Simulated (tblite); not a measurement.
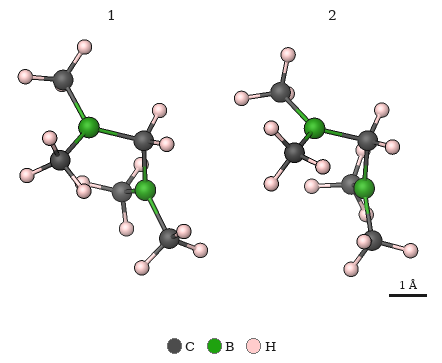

Two geometries of C5H14B2, drawn at one scale. One is the start of a relaxation, the other its converged end. The picture is a ball-and-stick view, seen from a free direction.

Computed with GFN2-xTB geometry optimisation, gas phase in tblite. 

### Which one is relaxed?

Structure 2 is the relaxed one. After 126 geometry steps the energy has fallen by 0.268 eV. The atom that moves furthest after the best rigid fit is an H atom (1.15 Å). By element the largest moves are H 1.15 Å, C 0.55 Å, B 0.15 Å. Near-neighbour distances that change, for instance: C–H 1.118 → 1.087 Å, B–C 1.603 → 1.579 Å, C–H 1.101 → 1.091 Å. Bond angles that change, for instance: B–C–H 108.4° → 114.1°, B–C–H 108.2° → 113.0°, H–C–H 110.4° → 106.4°. Groups turn about B–C by about 30°, B–C by about 30°, B–C by about 25°. Cost: 0.65 s on 1 thread of Arm Neoverse V2, with other jobs on the host.
